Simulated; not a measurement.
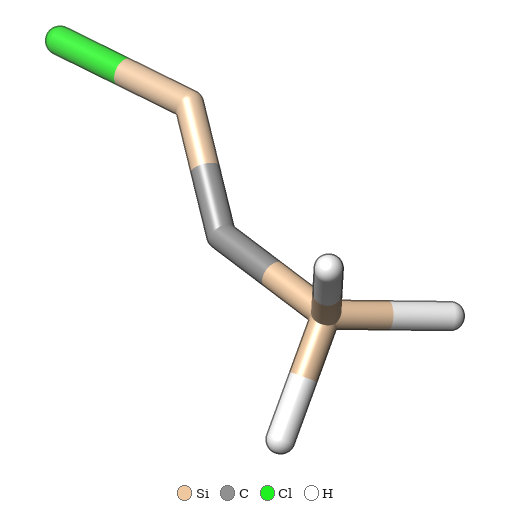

Computed geometry: PBE0-D4/def2-TZVP optimisation. No frequency run is at hand to confirm it as a minimum. Level of theory: RKS PBE0-D4/def2-TZVPP.

Predict the main results.

The species is CH₃ClSi₂.
- HOMO energy (Kohn–Sham orbital): −6.96 eV
- LUMO energy (Kohn–Sham orbital): −3.72 eV
- HOMO–LUMO gap: 3.24 eV
- dispersion correction: −15.3 kJ/mol

Run time: the PBE0-D4/def2-TZVPP run behind this (7 atoms in its input) took 2.2 s on 2 threads of Intel Xeon 6975P-C. The host was shared with other jobs. The program was a development build.
